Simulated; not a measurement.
Nudged elastic band of CH5AlO (part 2 of 2)

The same run, continued: CH5AlO; RKS PBE0-D4/def2-SVP. It belongs to a series of runs on one base structure; here: band between the two ends.

Geometry of the input (Å):
```
Al 0.5740  -0.0270  -0.0792
C  0.9996  -0.0684  1.8258
H  0.1450  -0.3293  2.4700
H  1.8064  -0.7942  2.0269
H  1.3804  0.9136  2.1566
H  1.6497  0.2735  -1.2034
O  -0.9948  -0.3084  -0.6903
H  -1.7822  -0.5066  -0.1819
```

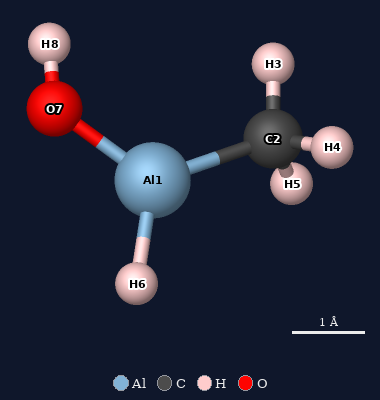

Figure 1. The starting structure (ball-and-stick view, seen at a tilt; atoms are numbered from 1 in the order of the input). Sticks mark near contacts.

### What the program printed, continued
```
NEB iter  45: max|band force component| = 5.467e-2 eV/Å  barrier→ = 3.4697 eV  barrier← = 2.9867 eV  CI = image 5  Δτ_max = 0.0099 Å  (180 SCF iters)
the calculation of the forces begins
reference -9752.17296512 eV, -358.3857462077 hartree; 16, 16 occupied and 55, 55 virtual orbitals, 741 factors
744 factors; integrals over basis functions are off by at most 9.0e-4 eV
mean field evaluation 2624: about -9749.1764 eV, gradient 4.6e-5 eV
mean field -9749.17639934 eV, -358.2756244468 hartree, gradient 2.4e-5 eV, S^2 0.000000; 1 other end points of the search recorded, 0 dependent functions left out
the calculation of the forces begins
reference -9749.17642667 eV, -358.2756254511 hartree; 16, 16 occupied and 55, 55 virtual orbitals, 744 factors
NEB iter  46: max|band force component| = 3.076e-2 eV/Å  barrier→ = 3.4697 eV  barrier← = 2.9867 eV  CI = image 5  Δτ_max = 0.0000 Å  (385 SCF iters)
```

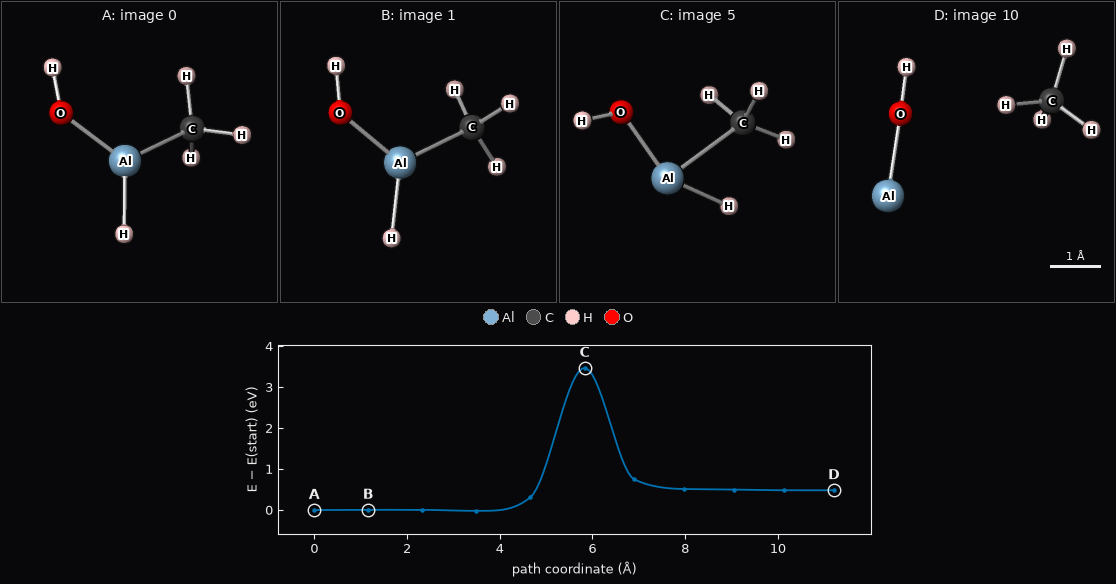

Figure 2. Images of the last band (counted from 0; ball-and-stick, seen at a tilt) above the energy along the path; the line is a cubic interpolation that uses the forces. The highest image is number 5, 3.470 eV above the start and 2.987 eV above the end (the climbing image); the end lies 0.483 eV above the start. The path is 11.21 Å long. The band converged in 46 iterations.

```
Total energy: -9749.26517373 eV, -358.2788868455 hartree
Atom 0 at     0.267192     0.209512    -0.365164 Å, force     0.000025    -0.000317     0.000456 eV/Å
Atom 1 at     1.157445     0.017590     1.598427 Å, force    -0.000435     0.000010     0.000135 eV/Å
Atom 2 at     0.295764     0.379773     2.190796 Å, force     0.000041    -0.000078     0.000083 eV/Å
Atom 3 at     1.223458    -1.086626     1.627871 Å, force     0.000121    -0.000036    -0.000019 eV/Å
Atom 4 at     2.082502     0.444767     2.010557 Å, force     0.000035    -0.000004     0.000009 eV/Å
Atom 5 at     1.608051     0.857250     0.158697 Å, force     0.000280     0.000303    -0.000448 eV/Å
Atom 6 at    -1.113699    -0.772797    -0.090759 Å, force     0.000009     0.000116    -0.000316 eV/Å
Atom 7 at    -1.742612    -0.896170    -0.805924 Å, force    -0.000076     0.000006     0.000099 eV/Å
Dipole moment:    -0.112133    -0.039752    -0.081090 e Å
this run last wrote the band of iteration 46 to [file]
```

### The last band as extended XYZ (Å, eV, eV/Å)
```
8
Properties=species:S:1:pos:R:3:forces:R:3 image=0 energy=-9752.73488
Al    0.5740   -0.0270   -0.0792    0.0110   0.0027  -0.0074
C     0.9996   -0.0684    1.8258   -0.0003  -0.0001   0.0032
H     0.1450   -0.3293    2.4700    0.0041   0.0012   0.0009
H     1.8064   -0.7942    2.0269   -0.0030   0.0002  -0.0002
H     1.3804    0.9136    2.1566   -0.0018  -0.0017  -0.0003
H     1.6497    0.2735   -1.2034   -0.0058  -0.0013   0.0052
O    -0.9948   -0.3084   -0.6903   -0.0037  -0.0008  -0.0011
H    -1.7822   -0.5066   -0.1819   -0.0006  -0.0003  -0.0002
8
Properties=species:S:1:pos:R:3:forces:R:3 image=1 energy=-9752.73009
Al    0.5447    0.0802   -0.0753    0.0036  -0.0012   0.0013
C     1.0064   -0.0224    1.8202    0.0001   0.0000  -0.0002
H     0.1597    0.2362    2.4776   -0.0010  -0.0022   0.0013
H     1.3162   -1.0470    2.0917    0.0017   0.0000  -0.0004
H     1.8464    0.6447    2.0728   -0.0020   0.0023  -0.0002
H     1.4883    0.6886   -1.1925    0.0003  -0.0009  -0.0006
O    -0.9366   -0.5110   -0.6843   -0.0022   0.0005  -0.0038
H    -1.6471   -0.9160   -0.1856   -0.0004   0.0016   0.0027
8
Properties=species:S:1:pos:R:3:forces:R:3 image=2 energy=-9752.73157
Al    0.5062    0.1331   -0.0618    0.0034  -0.0004   0.0146
C     0.9926   -0.0001    1.8258    0.0038   0.0014  -0.0093
H     0.4544    0.7621    2.4166    0.0012   0.0040  -0.0002
H     0.7476   -0.9791    2.2686   -0.0042  -0.0016   0.0008
H     2.0687    0.1827    1.9794    0.0006  -0.0015   0.0007
H     1.2880    1.0159   -1.1193   -0.0005   0.0024   0.0019
O    -0.8370   -0.6882   -0.7208   -0.0070  -0.0027  -0.0146
H    -1.4425   -1.2731   -0.2640    0.0027  -0.0017   0.0060
8
Properties=species:S:1:pos:R:3:forces:R:3 image=3 energy=-9752.75522
Al    0.3905    0.0887    0.0882   -0.0036   0.0012  -0.0208
C     1.0775   -0.0264    1.9008    0.0068  -0.0116   0.0317
H     0.6767    0.7962    2.5183    0.0028   0.0087   0.0003
H     0.7871   -0.9707    2.3880   -0.0016   0.0041  -0.0047
H     2.1757    0.0598    1.9347    0.0033  -0.0015   0.0021
H     0.9719    1.0600   -1.0314   -0.0026   0.0056  -0.0032
O    -0.9332   -0.9154   -0.3100   -0.0058  -0.0059  -0.0123
H    -1.3680   -0.9390   -1.1640    0.0006  -0.0006   0.0070
8
Properties=species:S:1:pos:R:3:forces:R:3 image=4 energy=-9752.42171
Al    0.4433    0.0941    0.0066    0.1845  -0.0271   0.4766
C     1.0728   -0.0603    1.8034   -0.0996  -0.1147   0.2238
H     0.3165    0.4004    2.4539    0.0161  -0.1140   0.3639
H     1.1460   -1.1326    2.0319   -0.0004  -0.0828   0.3745
H     2.0479    0.4198    1.9767   -0.0533  -0.0222  -0.0280
H     1.5277    0.8996   -0.7800   -0.1889   0.1848  -1.0448
O    -1.0586   -0.6464   -0.2510    0.0882   0.1038  -0.2119
H    -1.7176   -0.8213   -0.9169    0.0533   0.0721  -0.1542
8
Properties=species:S:1:pos:R:3:forces:R:3 image=5 energy=-9749.26515
Al    0.2672    0.2095   -0.3652    0.0000  -0.0003   0.0005
C     1.1574    0.0176    1.5984   -0.0004   0.0000   0.0001
H     0.2958    0.3798    2.1908    0.0000  -0.0001   0.0001
H     1.2235   -1.0866    1.6279    0.0001   0.0000   0.0000
H     2.0825    0.4448    2.0106    0.0000   0.0000   0.0000
H     1.6081    0.8572    0.1587    0.0003   0.0003  -0.0004
O    -1.1137   -0.7728   -0.0908    0.0000   0.0001  -0.0003
H    -1.7426   -0.8962   -0.8059   -0.0001   0.0000   0.0001
8
Properties=species:S:1:pos:R:3:forces:R:3 image=6 energy=-9751.98934
Al   -0.0106    0.4285   -1.0121   -0.1461   0.0903  -0.3983
C     1.3369    0.0891    1.6521    0.1027   0.0577   0.0321
H     0.3811    0.3632    2.1197    0.0503   0.0503  -0.0612
H     1.3408   -0.9931    1.4622    0.0383   0.0674  -0.0527
H     2.1752    0.3686    2.2996    0.0592  -0.0372   0.1623
H     1.4822    0.6516    0.7040   -0.0449  -0.1739   0.2928
O    -1.0682   -0.6942   -0.2492    0.0176   0.0509  -0.0793
H    -1.8592   -1.0604   -0.6518   -0.0772  -0.1055   0.1043
8
Properties=species:S:1:pos:R:3:forces:R:3 image=7 energy=-9752.22235
Al   -0.3180    0.5146   -1.5720   -0.0080   0.0018  -0.0165
C     1.3910    0.0709    1.7137    0.0012  -0.0002   0.0020
H     0.3923    0.3805    2.0480   -0.0002   0.0008  -0.0019
H     1.3549   -0.9766    1.3874   -0.0001   0.0008  -0.0019
H     2.1108    0.1812    2.5355   -0.0024  -0.0053   0.0075
H     1.7039    0.7032    0.8710    0.0063   0.0017   0.0053
O    -1.1829   -0.5577   -0.6032   -0.0036   0.0049  -0.0108
H    -1.6739   -1.1627   -0.0558    0.0069  -0.0045   0.0163
8
Properties=species:S:1:pos:R:3:forces:R:3 image=8 energy=-9752.23577
Al   -0.4678    0.3055   -1.7166   -0.0045  -0.0009  -0.0025
C     1.5023    0.0106    1.6665    0.0016  -0.0011  -0.0002
H     0.4231    0.1130    1.4962   -0.0010  -0.0083  -0.0106
H     1.7841   -1.0466    1.5712    0.0107  -0.0010   0.0024
H     1.7640    0.3714    2.6700   -0.0088   0.0043   0.0041
H     2.0453    0.5997    0.9144    0.0059   0.0002   0.0030
O    -1.3871   -0.3835   -0.4819   -0.0009   0.0034   0.0013
H    -1.8858   -0.8168    0.2045   -0.0029   0.0034   0.0026
8
Properties=species:S:1:pos:R:3:forces:R:3 image=9 energy=-9752.25202
Al   -0.9332    0.4234   -1.8682   -0.0004  -0.0001  -0.0003
C     1.5799   -0.0675    1.6434    0.0001  -0.0001   0.0001
H     0.6539   -0.1363    1.0575    0.0004  -0.0003  -0.0006
H     1.8649   -1.0647    2.0052    0.0002  -0.0001   0.0003
H     1.4278    0.6022    2.5005   -0.0007   0.0000   0.0000
H     2.3837    0.3314    1.0098    0.0004   0.0000   0.0004
O    -1.4439   -0.2698   -0.4164   -0.0009   0.0004  -0.0001
H    -1.7549   -0.6655    0.3928    0.0010   0.0001   0.0002
8
Properties=species:S:1:pos:R:3:forces:R:3 image=10 energy=-9752.25187
Al   -1.2369    0.8724   -1.6182   -0.0050  -0.0277   0.0269
C     1.5979   -0.0834    1.6285   -0.0024  -0.0060  -0.0008
H     0.6939   -0.1447    1.0077    0.0101  -0.0010   0.0098
H     1.6138   -0.9146    2.3474    0.0003   0.0143  -0.0136
H     1.6053    0.8696    2.1747   -0.0027  -0.0050  -0.0012
H     2.4879   -0.1411    0.9870   -0.0071  -0.0031   0.0053
O    -1.4273   -0.3146   -0.4316    0.0024   0.0052  -0.0030
H    -1.5565   -0.9902    0.2289    0.0043   0.0233  -0.0234
```

### Summary

- outcome: converged
- highest image above the start: 3.470 eV
- highest image above the end: 2.987 eV
- wall time: 14 min
- peak memory: 0.13 GiB

### Notes

Whether the highest image is a saddle point, and of what order, was not checked.

Hardware: one thread of Arm Neoverse V1. The host was shared, and the program was a development build.
